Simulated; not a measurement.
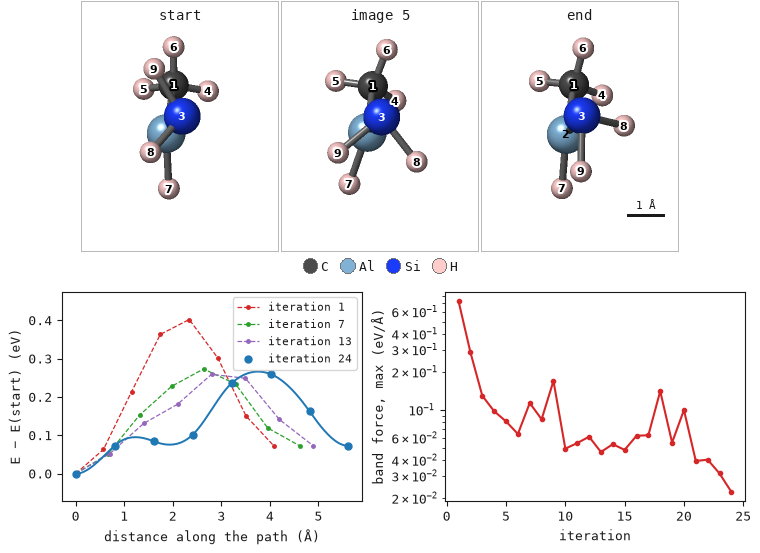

A search for the minimum-energy path of CH6AlSi (charge −1) by the nudged elastic band. Images are numbered from 0 (start) to 7 (end). The plot follows the band through its iterations. The picture is a ball-and-stick view, seen from a free direction.

Theory: RKS PBE-D4/def2-SVP.

Input file:
```yaml
crystal:
  periodic: [false, false, false]
  atoms:
    - { symbol: C, position_ang: [-0.81992, 1.2578, -0.728039] }
    - { symbol: Al, position_ang: [0.492946, -0.257774, -0.445979] }
    - { symbol: Si, position_ang: [0.98414, -1.23584, 1.67317] }
    - { symbol: H, position_ang: [-0.294758, 2.234009, -0.845872] }
    - { symbol: H, position_ang: [-1.411056, 1.110442, -1.661735] }
    - { symbol: H, position_ang: [-1.542985, 1.365128, 0.109278] }
    - { symbol: H, position_ang: [1.534768, -0.265525, -1.729185] }
    - { symbol: H, position_ang: [1.459044, -2.666635, 1.349642] }
    - { symbol: H, position_ang: [-0.402189, -1.541584, 2.27871] }
total_charge: -1
basis:
  gaussian: { orbitals: def2-SVP }
hamiltonian:
  xc: pbe
  dispersion: d4
neb:
  order_check: false
  images: 6
  f_tol: 0.03
  max_iterations: 60
  initial_path: idpp
  climbing: false
  final_atoms:
    - { symbol: C, position_ang: [-0.70026824, 1.24421588, -0.65719507] }
    - { symbol: Al, position_ang: [0.16046846, -0.55234471, -0.29584467] }
    - { symbol: Si, position_ang: [-0.09044874, -1.69098664, 1.79491358] }
    - { symbol: H, position_ang: [0.04954769, 2.04513956, -0.85053186] }
    - { symbol: H, position_ang: [-1.34118959, 1.19456319, -1.56828405] }
    - { symbol: H, position_ang: [-1.35066791, 1.58202436, 0.17913139] }
    - { symbol: H, position_ang: [1.28628178, -0.80293865, -1.48213308] }
    - { symbol: H, position_ang: [0.90376999, -0.40255688, 1.54449501] }
    - { symbol: H, position_ang: [1.08249656, -2.61709511, 1.33543873] }
```

Run as
```bash
dft run input.yaml --threads 1 --pin off --max-ram 2048MiB --backend cpu --events-out ev --progress --plain --runs-dir out
```

How did the profile develop, and is the result final?

The run is converged, with reservations. The band converged in 24 iterations. The largest component of the band force went from 0.72 to 0.022 eV/Å. No image climbed, so unless symmetry puts the highest image on the saddle point, the true maximum along this path can be higher. The first iteration put the highest image at 0.402 eV. The highest point, image 5, lies 0.260 eV above the start and 0.187 eV above the end; the end is at +0.073 eV relative to the start.

Limits of the set-up: the basis has no diffuse functions, which an anion needs.

Cost: the PBE-D4/def2-SVP path search behind this (9 atoms in its input) needed 4.8 min on one thread (processor not recorded). The program was a development build.
